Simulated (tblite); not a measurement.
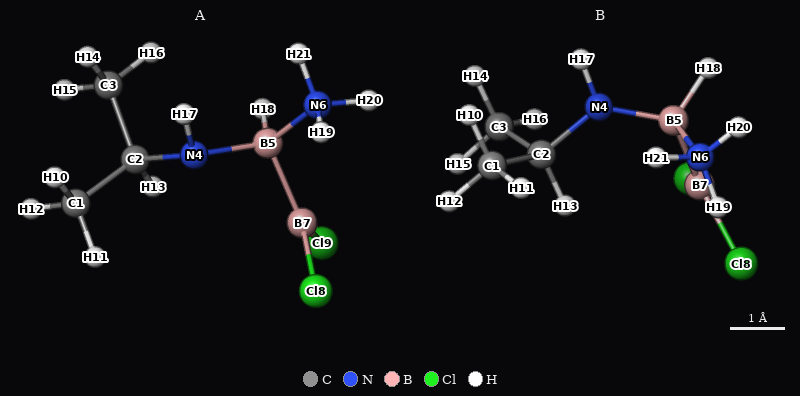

Two geometries of C$_{3}$H$_{12}$B$_{2}$Cl$_{2}$N$_{2}$, drawn at one scale. One is the start of a relaxation, the other its converged end. The picture is a ball-and-stick view, seen face on.

Level of theory: GFN2-xTB geometry optimisation, gas phase (tblite 0.8.0). 

**Which of the two is the end point?**

Structure B is the relaxed one. Over 236 geometry steps the energy falls by 111.1 kJ/mol. The largest move after the best rigid fit is that of H21, 2.37 Å. Largest moves by element: H 2.37 Å, Cl 1.63 Å, N 1.24 Å, C 1.09 Å, B 0.99 Å. Near-neighbour distances that change, for instance: B5–N6 1.531 → 1.886 Å, N4–B5 1.547 → 1.435 Å, B7–Cl9 1.835 → 1.724 Å, B7–Cl8 1.842 → 1.756 Å. Among the angles between lasting bonds that change: C2–N4–B5 114.1° → 127.3°, B5–N4–H17 109.2° → 120.8°, N6–B5–H18 108.9° → 99.0°. Among other motions, groups turn about B5–B7 by about 60°, B5–N6 by about 60°.

The GFN2-xTB geometry optimisation behind this (21 atoms in its input) took 4.3 s (wall time) on one thread of Arm Neoverse N1, with a peak memory of 0.18 GiB. The host was shared with other jobs.
